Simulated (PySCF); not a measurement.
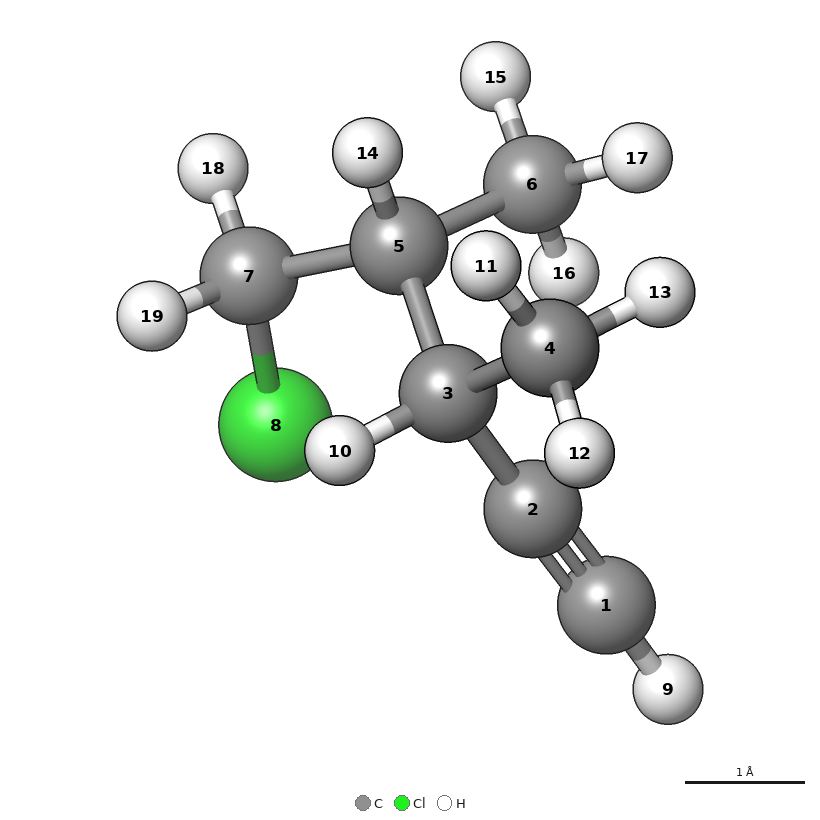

Atoms carry their numbers in the input. Geometry: an end point of a reaction path computed with GFN2-xTB.

List the bonds and their lengths. Leave out bonds to hydrogen.

| bond | length (Å) | order |
| --- | --- | --- |
| C1–C2 | 1.196 | triple |
| C2–C3 | 1.453 | single |
| C3–C4 | 1.533 | single |
| C3–C5 | 1.546 | single |
| C5–C6 | 1.526 | single |
| C5–C7 | 1.527 | single |
| C7–Cl8 | 1.786 | single |

The PBE0/pcSseg-1 NMR shielding run behind this (19 atoms in its input) took 87 s of wall time on one thread (processor not recorded).
